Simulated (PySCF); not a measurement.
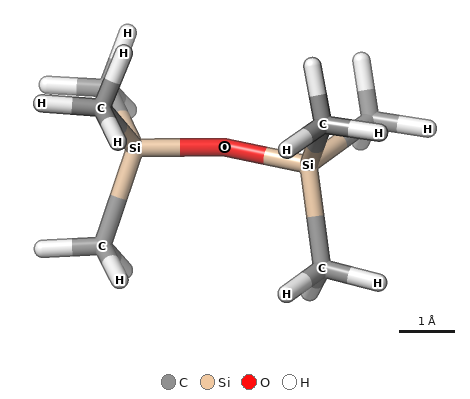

Fig. 1: The input geometry (stick view, seen at a tilt). Bond lengths as drawn: C–H 1.09 Å, C–Si 1.90 to 1.91 Å and O–Si 1.63 Å.

**Run report: C₆H₁₈OSi₂, geometry relaxation**

The run: geometry relaxation of C₆H₁₈OSi₂ (hexamethyldisiloxane). Method and program: PBE0-D3(BJ)/def2-SVP geometry optimisation, gas phase (PySCF 2.14.0).

**Log**
```
step   0  E = -892.83556652  max force = 0.021451
step   1  E = -892.84144232  max force = 0.002559
step   2  E = -892.84171573  max force = 0.003186
step   3  E = -892.84187035  max force = 0.000472
step   4  E = -892.84194380  max force = 0.001485
step   5  E = -892.84197240  max force = 0.001018
step   6  E = -892.84201434  max force = 0.000323
step   7  E = -892.84202712  max force = 0.000268
optimisation converged
```

**Trajectory as extended XYZ (Å, eV, eV/Å), 8 frames, from step=0 to step=7**
```
27
Properties=species:S:1:pos:R:3:forces:R:3 step=0 energy=-24295.29325
C    -2.3822    0.6493   -1.7638    0.2506  -0.2936   0.9176
Si   -1.6043    0.1131   -0.1112   -1.1031   0.0467   0.0675
C    -1.9956    1.3609    1.2745    0.1446  -0.6372  -0.7121
C    -2.1670   -1.6381    0.3877    0.2402   0.9070  -0.2657
O     0.0097    0.0974   -0.3573    0.0102   0.0472  -0.1905
Si    1.6041   -0.0667   -0.0478    1.1010  -0.0834   0.0995
C     2.4990    0.2615   -1.6955   -0.3175  -0.1923   0.9287
C     1.9286   -1.8388    0.5711   -0.1154   0.9031  -0.3200
C     2.1053    1.2045    1.2796   -0.2019  -0.6538  -0.6905
H    -3.4643    0.6943   -1.6974   -0.5961   0.0179   0.0544
H    -2.1294   -0.0428   -2.5609    0.1785  -0.4104  -0.3435
H    -2.0294    1.6317   -2.0618    0.2328   0.5092  -0.0709
H    -3.0642    1.4600    1.4360   -0.5822   0.0202   0.0596
H    -1.6062    2.3451    1.0323    0.2160   0.4768  -0.1927
H    -1.5479    1.0563    2.2159    0.2501  -0.2202   0.4482
H    -1.8945   -2.3678   -0.3689    0.1632  -0.3094  -0.4339
H    -3.2428   -1.6907    0.5222   -0.5762   0.0203   0.0652
H    -1.7044   -1.9491    1.3197    0.2672  -0.0860   0.4851
H     3.5748    0.1710   -1.5838    0.5823  -0.0522   0.0704
H     2.1857   -0.4436   -2.4593   -0.2136  -0.4016  -0.3217
H     2.2884    1.2595   -2.0674   -0.1603   0.5223  -0.1065
H     1.4161   -2.0273    1.5096   -0.2849  -0.0257   0.4868
H     1.5738   -2.5724   -0.1464   -0.1958  -0.3228  -0.4182
H     2.9865   -2.0200    0.7320    0.5744  -0.0561   0.0801
H     3.1696    1.1636    1.4885    0.5750  -0.0545   0.0893
H     1.8706    2.2163    0.9633   -0.1407   0.4867  -0.2354
H     1.5802    1.0259    2.2132   -0.2986  -0.1582   0.4491
27
Properties=species:S:1:pos:R:3:forces:R:3 step=1 energy=-24295.45314
C    -2.5066    0.6028   -1.7215    0.1316   0.0521  -0.1194
Si   -1.6214    0.1329   -0.1371   -0.1252  -0.0383   0.0941
C    -2.0059    1.3841    1.2098    0.0436   0.0374   0.0671
C    -2.1565   -1.5829    0.4073    0.0311  -0.0767   0.0137
O     0.0156    0.1264   -0.4252    0.0000   0.0389  -0.1065
Si    1.6278   -0.0667   -0.0709    0.1054  -0.0354   0.1014
C     2.6237    0.2241   -1.6320   -0.1275   0.0354  -0.1302
C     1.9123   -1.8143    0.5555   -0.0276  -0.0648   0.0277
C     2.1215    1.1801    1.2435   -0.0344   0.0457   0.0600
H    -3.6019    0.6248   -1.6014    0.0386  -0.0244   0.0754
H    -2.2702   -0.1090   -2.5297   -0.0023   0.0169   0.0285
H    -2.1854    1.6031   -2.0566   -0.0151  -0.0311  -0.0027
H    -3.0915    1.4818    1.3771    0.0271  -0.0318  -0.0318
H    -1.6158    2.3819    0.9492   -0.0082  -0.0333  -0.0145
H    -1.5474    1.0878    2.1681   -0.0012   0.0067  -0.0343
H    -1.8848   -2.3362   -0.3508   -0.0041   0.0312   0.0142
H    -3.2476   -1.6395    0.5575    0.0309   0.0405  -0.0109
H    -1.6743   -1.8762    1.3545    0.0029   0.0252  -0.0265
H     3.7079    0.1185   -1.4648   -0.0434  -0.0137   0.0726
H     2.3328   -0.4930   -2.4175    0.0096   0.0245   0.0213
H     2.4408    1.2381   -2.0249    0.0077  -0.0323   0.0094
H     1.3788   -1.9933    1.5038    0.0012   0.0209  -0.0308
H     1.5521   -2.5584   -0.1742    0.0085   0.0347   0.0078
H     2.9827   -2.0113    0.7334   -0.0263   0.0358  -0.0107
H     3.2015    1.1347    1.4617   -0.0287  -0.0276  -0.0297
H     1.8881    2.2083    0.9209    0.0037  -0.0361  -0.0102
H     1.5832    0.9982    2.1887    0.0023  -0.0003  -0.0350
27
Properties=species:S:1:pos:R:3:forces:R:3 step=2 energy=-24295.46058
C    -2.4698    0.6372   -1.7211   -0.1048   0.0029  -0.0270
Si   -1.6140    0.1361   -0.1344    0.1638   0.0062  -0.0344
C    -1.9703    1.3620    1.2391   -0.0497   0.0544   0.0343
C    -2.1203   -1.5918    0.3873   -0.0612  -0.0555   0.0133
O     0.0166    0.1458   -0.4580   -0.0035  -0.0040   0.0256
Si    1.6188   -0.0673   -0.0704   -0.1520   0.0182  -0.0440
C     2.5823    0.2153   -1.6486    0.1122   0.0026  -0.0148
C     1.8689   -1.8127    0.5683    0.0419  -0.0682   0.0054
C     2.0978    1.1804    1.2441    0.0518   0.0473   0.0365
H    -3.5659    0.6593   -1.6007    0.0357   0.0012  -0.0138
H    -2.2305   -0.0700   -2.5321   -0.0030   0.0166   0.0335
H    -2.1423    1.6392   -2.0428   -0.0011  -0.0277   0.0230
H    -3.0542    1.4537    1.4218    0.0374  -0.0030   0.0053
H    -1.5857    2.3620    0.9789   -0.0157  -0.0327   0.0023
H    -1.4942    1.0542    2.1848   -0.0072  -0.0003  -0.0339
H    -1.8439   -2.3313   -0.3821   -0.0086   0.0285   0.0161
H    -3.2103   -1.6579    0.5433    0.0369  -0.0051   0.0035
H    -1.6271   -1.8854    1.3287   -0.0110   0.0184  -0.0320
H     3.6676    0.1060   -1.4852   -0.0340   0.0044  -0.0172
H     2.2809   -0.5048   -2.4266   -0.0011   0.0145   0.0344
H     2.3978    1.2289   -2.0404   -0.0003  -0.0288   0.0218
H     1.3200   -1.9776    1.5103    0.0129   0.0172  -0.0315
H     1.5084   -2.5526   -0.1653    0.0136   0.0250   0.0196
H     2.9356   -2.0186    0.7595   -0.0373   0.0011   0.0035
H     3.1763    1.1304    1.4702   -0.0365   0.0010   0.0016
H     1.8693    2.2065    0.9118    0.0100  -0.0342   0.0030
H     1.5482    1.0009    2.1829    0.0106   0.0001  -0.0341
27
Properties=species:S:1:pos:R:3:forces:R:3 step=3 energy=-24295.46479
C    -2.5068    0.6058   -1.7192   -0.0054   0.0096   0.0106
Si   -1.6040    0.1448   -0.1456   -0.0055   0.0082  -0.0042
C    -1.9469    1.3970    1.2090   -0.0132  -0.0049   0.0065
C    -2.0992   -1.5740    0.4195   -0.0052  -0.0067  -0.0120
O     0.0190    0.1578   -0.5002    0.0008   0.0036  -0.0243
Si    1.6107   -0.0693   -0.0824    0.0076  -0.0026  -0.0027
C     2.6234    0.2164   -1.6299    0.0012  -0.0073   0.0002
C     1.8401   -1.8223    0.5464    0.0110  -0.0001   0.0059
C     2.0782    1.1658    1.2497    0.0076   0.0056  -0.0008
H    -3.5985    0.6148   -1.5733   -0.0020  -0.0013   0.0016
H    -2.2746   -0.1085   -2.5243   -0.0013  -0.0047  -0.0001
H    -2.1993    1.6071   -2.0593   -0.0042   0.0022  -0.0072
H    -3.0282    1.4883    1.4005    0.0012   0.0015   0.0111
H    -1.5665    2.3920    0.9296   -0.0028   0.0018  -0.0065
H    -1.4613    1.1024    2.1528    0.0045   0.0062   0.0010
H    -1.8297   -2.3235   -0.3412   -0.0051  -0.0065   0.0030
H    -3.1860   -1.6393    0.5888    0.0004  -0.0019   0.0081
H    -1.5939   -1.8494    1.3586    0.0036   0.0020  -0.0003
H     3.7016    0.0999   -1.4374    0.0021  -0.0020   0.0033
H     2.3371   -0.4992   -2.4164    0.0038   0.0005  -0.0052
H     2.4535    1.2315   -2.0212    0.0032   0.0039  -0.0011
H     1.2812   -1.9859    1.4814   -0.0025  -0.0033  -0.0027
H     1.4812   -2.5541   -0.1943    0.0025  -0.0010  -0.0036
H     2.9024   -2.0357    0.7468   -0.0019  -0.0062   0.0086
H     3.1527    1.1090    1.4867   -0.0013  -0.0017   0.0089
H     1.8576    2.1933    0.9200    0.0057   0.0029   0.0018
H     1.5170    0.9821    2.1796   -0.0048   0.0020   0.0003
27
Properties=species:S:1:pos:R:3:forces:R:3 step=4 energy=-24295.46679
C    -2.5530    0.6374   -1.6937    0.0527  -0.0193   0.0006
Si   -1.5906    0.1523   -0.1633   -0.0763  -0.0002   0.0297
C    -1.8945    1.3831    1.2214    0.0103  -0.0122  -0.0266
C    -2.0718   -1.5749    0.3915    0.0140   0.0301   0.0035
O     0.0214    0.1689   -0.5701   -0.0010   0.0083  -0.0381
Si    1.5993   -0.0694   -0.1028    0.0687  -0.0184   0.0308
C     2.6642    0.1611   -1.6243   -0.0446   0.0241   0.0097
C     1.7925   -1.8092    0.5763   -0.0092   0.0222  -0.0264
C     2.0510    1.1905    1.2131   -0.0123  -0.0283  -0.0124
H    -3.6379    0.6384   -1.5074   -0.0154  -0.0009   0.0124
H    -2.3464   -0.0682   -2.5130   -0.0110  -0.0011  -0.0225
H    -2.2618    1.6429   -2.0337   -0.0012   0.0167  -0.0101
H    -2.9695    1.4684    1.4450   -0.0135   0.0013   0.0133
H    -1.5264    2.3817    0.9391   -0.0007   0.0176   0.0043
H    -1.3801    1.0819    2.1470    0.0124  -0.0011   0.0129
H    -1.8117   -2.3190   -0.3771   -0.0011  -0.0141  -0.0124
H    -3.1550   -1.6434    0.5780   -0.0149  -0.0038   0.0089
H    -1.5513   -1.8530    1.3212    0.0054  -0.0137   0.0071
H     3.7329    0.0291   -1.3955    0.0150  -0.0055   0.0108
H     2.3883   -0.5623   -2.4065    0.0000  -0.0119  -0.0142
H     2.5246    1.1723   -2.0365    0.0119   0.0109  -0.0203
H     1.2100   -1.9483    1.5001   -0.0113  -0.0030   0.0122
H     1.4436   -2.5510   -0.1589    0.0001  -0.0202  -0.0012
H     2.8469   -2.0295    0.8057    0.0131  -0.0048   0.0107
H     3.1201    1.1291    1.4701    0.0135  -0.0006   0.0119
H     1.8434    2.2134    0.8636    0.0025   0.0179  -0.0065
H     1.4724    1.0244    2.1352   -0.0070   0.0097   0.0120
27
Properties=species:S:1:pos:R:3:forces:R:3 step=5 energy=-24295.46757
C    -2.5881    0.6014   -1.6892    0.0426   0.0146   0.0131
Si   -1.5800    0.1646   -0.1743   -0.0523  -0.0006   0.0210
C    -1.8335    1.4400    1.1806    0.0022  -0.0280  -0.0137
C    -2.0546   -1.5403    0.4532    0.0221   0.0157  -0.0281
O     0.0207    0.1596   -0.6343   -0.0056  -0.0048   0.0049
Si    1.5877   -0.0852   -0.1254    0.0516  -0.0075   0.0195
C     2.6969    0.1955   -1.6060   -0.0393  -0.0260  -0.0018
C     1.7685   -1.8428    0.5116   -0.0091   0.0344   0.0024
C     1.9992    1.1369    1.2394   -0.0150  -0.0013  -0.0294
H    -3.6670    0.5956   -1.4693   -0.0100   0.0015   0.0056
H    -2.3993   -0.1171   -2.5014   -0.0034  -0.0098  -0.0106
H    -2.3185    1.6037   -2.0563   -0.0061   0.0075  -0.0156
H    -2.9001    1.5322    1.4396   -0.0107   0.0043   0.0098
H    -1.4741    2.4307    0.8621    0.0024   0.0119  -0.0058
H    -1.2887    1.1604    2.0960    0.0040   0.0082   0.0060
H    -1.8227   -2.3066   -0.3029   -0.0050  -0.0173   0.0014
H    -3.1323   -1.5967    0.6735   -0.0114   0.0033   0.0072
H    -1.5085   -1.7980    1.3737    0.0081  -0.0040   0.0097
H     3.7581    0.0626   -1.3442    0.0096  -0.0020   0.0049
H     2.4507   -0.5158   -2.4095    0.0103   0.0004  -0.0188
H     2.5663    1.2129   -2.0050    0.0005   0.0144  -0.0030
H     1.1654   -1.9985    1.4198   -0.0055  -0.0127   0.0031
H     1.4374   -2.5723   -0.2435   -0.0010  -0.0081  -0.0118
H     2.8173   -2.0663    0.7632    0.0123  -0.0032   0.0051
H     3.0586    1.0629    1.5316    0.0104  -0.0049   0.0074
H     1.8120    2.1682    0.9016    0.0046   0.0154   0.0096
H     1.3883    0.9599    2.1382   -0.0062  -0.0013   0.0080
27
Properties=species:S:1:pos:R:3:forces:R:3 step=6 energy=-24295.46871
C    -2.5705    0.6111   -1.6933    0.0045   0.0067   0.0054
Si   -1.5892    0.1617   -0.1644    0.0043   0.0017  -0.0026
C    -1.8531    1.4363    1.1890    0.0045  -0.0132   0.0020
C    -2.0809   -1.5424    0.4512    0.0117   0.0027  -0.0135
O     0.0180    0.1466   -0.6019    0.0033  -0.0031   0.0166
Si    1.5948   -0.0882   -0.1184    0.0002  -0.0057  -0.0059
C     2.6762    0.1683   -1.6240   -0.0112   0.0006  -0.0003
C     1.7887   -1.8360    0.5402   -0.0071   0.0092   0.0029
C     2.0279    1.1558    1.2196   -0.0117  -0.0047  -0.0046
H    -3.6526    0.6145   -1.4866    0.0001   0.0027  -0.0006
H    -2.3796   -0.1080   -2.5049    0.0001  -0.0051   0.0013
H    -2.2891    1.6118   -2.0568    0.0000  -0.0007  -0.0031
H    -2.9205    1.5250    1.4477   -0.0017  -0.0007   0.0013
H    -1.4975    2.4289    0.8710    0.0004  -0.0002  -0.0055
H    -1.3079    1.1603    2.1056    0.0015   0.0059   0.0011
H    -1.8564   -2.3084   -0.3077   -0.0035  -0.0033   0.0030
H    -3.1591   -1.5908    0.6727   -0.0012   0.0059   0.0024
H    -1.5366   -1.8097    1.3707    0.0042   0.0007   0.0018
H     3.7417    0.0356   -1.3777   -0.0005  -0.0005  -0.0001
H     2.4169   -0.5495   -2.4176   -0.0001  -0.0007  -0.0013
H     2.5434    1.1828   -2.0310    0.0008   0.0018  -0.0001
H     1.1850   -1.9890    1.4488   -0.0031  -0.0035   0.0003
H     1.4643   -2.5756   -0.2086    0.0007   0.0007  -0.0024
H     2.8389   -2.0505    0.7955    0.0022   0.0033   0.0010
H     3.0887    1.0781    1.5069    0.0009  -0.0048  -0.0005
H     1.8457    2.1844    0.8709    0.0021   0.0017  -0.0001
H     1.4221    0.9949    2.1254   -0.0013   0.0027   0.0016
27
Properties=species:S:1:pos:R:3:forces:R:3 step=7 energy=-24295.46906
C    -2.5718    0.6278   -1.6843   -0.0042  -0.0042  -0.0039
Si   -1.5889    0.1637   -0.1611    0.0105  -0.0005  -0.0005
C    -1.8421    1.4319    1.2000   -0.0011   0.0015   0.0026
C    -2.0848   -1.5415    0.4464   -0.0019  -0.0005   0.0046
O     0.0168    0.1422   -0.6020   -0.0007   0.0027   0.0030
Si    1.5943   -0.0927   -0.1227   -0.0138   0.0013  -0.0046
C     2.6691    0.1559   -1.6340    0.0084   0.0008   0.0030
C     1.7864   -1.8369    0.5448    0.0023  -0.0041  -0.0013
C     2.0316    1.1562    1.2090    0.0000  -0.0001   0.0027
H    -3.6531    0.6388   -1.4736    0.0012   0.0028  -0.0006
H    -2.3899   -0.0916   -2.4980   -0.0014   0.0008   0.0021
H    -2.2845    1.6269   -2.0472    0.0035  -0.0021   0.0018
H    -2.9069    1.5175    1.4704    0.0015  -0.0009  -0.0009
H    -1.4929    2.4261    0.8793   -0.0010  -0.0027  -0.0005
H    -1.2861    1.1570    2.1104    0.0010   0.0002  -0.0009
H    -1.8712   -2.3064   -0.3168   -0.0012   0.0021  -0.0014
H    -3.1614   -1.5845    0.6773    0.0020   0.0019   0.0009
H    -1.5344   -1.8153    1.3605    0.0002   0.0002  -0.0025
H     3.7352    0.0215   -1.3910   -0.0006   0.0002  -0.0042
H     2.4058   -0.5637   -2.4249   -0.0029   0.0003   0.0036
H     2.5377    1.1697   -2.0434   -0.0014  -0.0020   0.0022
H     1.1749   -1.9887    1.4484   -0.0002   0.0017  -0.0013
H     1.4706   -2.5800   -0.2043    0.0012   0.0014   0.0009
H     2.8349   -2.0477    0.8102   -0.0015   0.0019  -0.0002
H     3.0904    1.0712    1.5018   -0.0016  -0.0020  -0.0017
H     1.8595    2.1848    0.8546    0.0013  -0.0020  -0.0017
H     1.4205    1.0051    2.1130    0.0006   0.0014  -0.0012
```

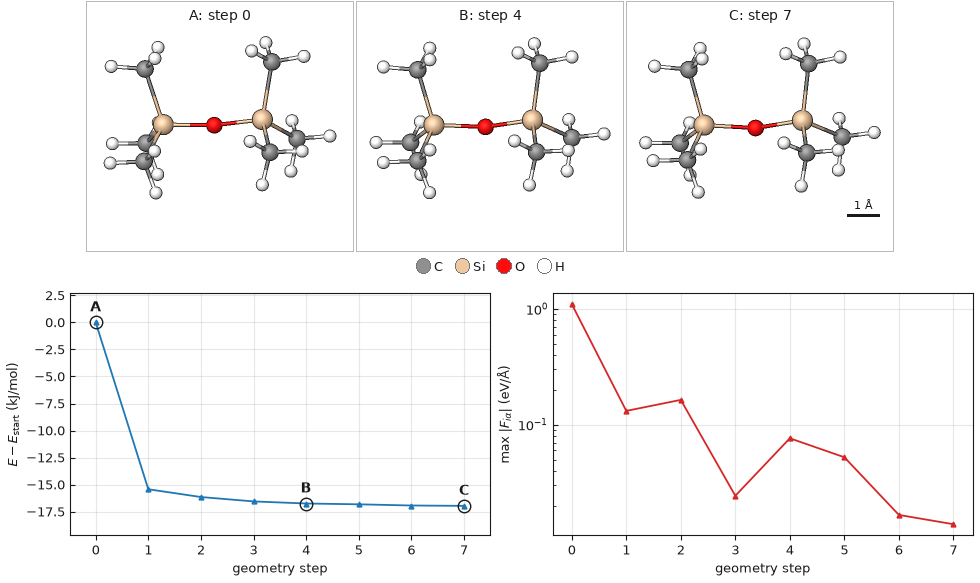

Fig. 2: Frames of the relaxation (ball-and-stick view, seen at a tilt) above the curves, on which the letters mark them (steps are counted from 0).

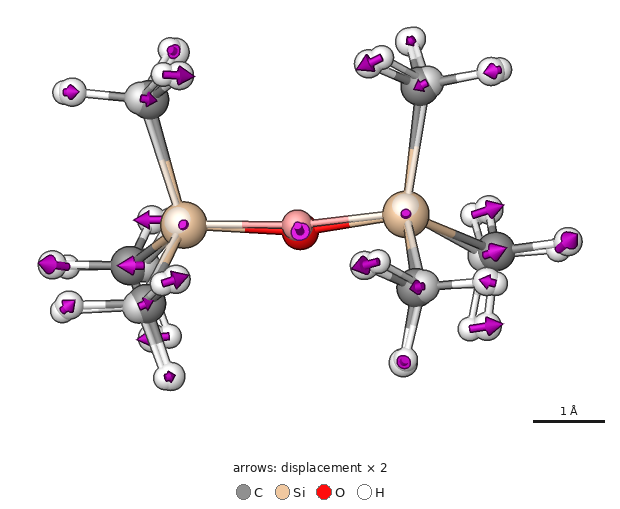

Fig. 3: Start (faint) and end (solid) with the displacements as pink arrows, magnified 2 times (ball-and-stick view, seen at a tilt). The two geometries are laid on each other by the best rigid fit. H10 moves most after the best rigid fit: 0.30 Å. By element the largest moves are H 0.30 Å, O 0.25 Å, C 0.20 Å, Si 0.07 Å. Among the contacts that change: O5–Si6 1.632 → 1.665 Å, C1–Si2 1.904 → 1.871 Å, Si2–C3 1.905 → 1.877 Å, Si6–C8 1.905 → 1.877 Å. Among the angles that change: Si2–O5–Si6 159.7° → 147.0°. After 7 geometry steps the energy has fallen by 17.0 kJ/mol. The largest force component goes from 1.1 to 0.014 eV/Å. (Atoms are counted from 1 in the order of the input.)

The run was set up as follows.

**Input file**
```
{"job": {"xc": "PBE0", "basis": "def2-SVP", "d3": "d3bj", "grid": 1, "kind": "geom"}, "charge": 0, "multiplicity": 1}
C     -2.382158     0.649313    -1.763805
Si    -1.604265     0.113059    -0.111178
C     -1.995650     1.360872     1.274508
C     -2.166963    -1.638138     0.387722
O      0.009717     0.097413    -0.357300
Si     1.604087    -0.066741    -0.047751
C      2.498962     0.261475    -1.695477
C      1.928614    -1.838819     0.571093
C      2.105323     1.204500     1.279648
H     -3.464335     0.694264    -1.697390
H     -2.129368    -0.042819    -2.560858
H     -2.029385     1.631670    -2.061785
H     -3.064254     1.460034     1.436043
H     -1.606190     2.345055     1.032288
H     -1.547946     1.056343     2.215870
H     -1.894550    -2.367788    -0.368908
H     -3.242784    -1.690706     0.522233
H     -1.704365    -1.949146     1.319678
H      3.574802     0.171028    -1.583815
H      2.185672    -0.443600    -2.459287
H      2.288441     1.259465    -2.067412
H      1.416104    -2.027331     1.509624
H      1.573828    -2.572373    -0.146355
H      2.986538    -2.020047     0.731973
H      3.169598     1.163608     1.488452
H      1.870565     2.216302     0.963326
H      1.580170     1.025954     2.213188
```

The first line tells a small driver script what to run in PySCF; the rest is the geometry in Å.

Launched with:
```bash
OMP_NUM_THREADS=1 python <driver script> task.json out
```

**Results in brief**

- outcome: converged
- total energy: −892.842027 hartree
- dipole moment: 0.55 D
- point group: C2
- hardware: 1 CPU thread, shared host
- wall time: 7.2 min
- peak memory: 1.4 GiB

Hardware: one thread of Arm Neoverse N1. The machine was shared with other jobs.
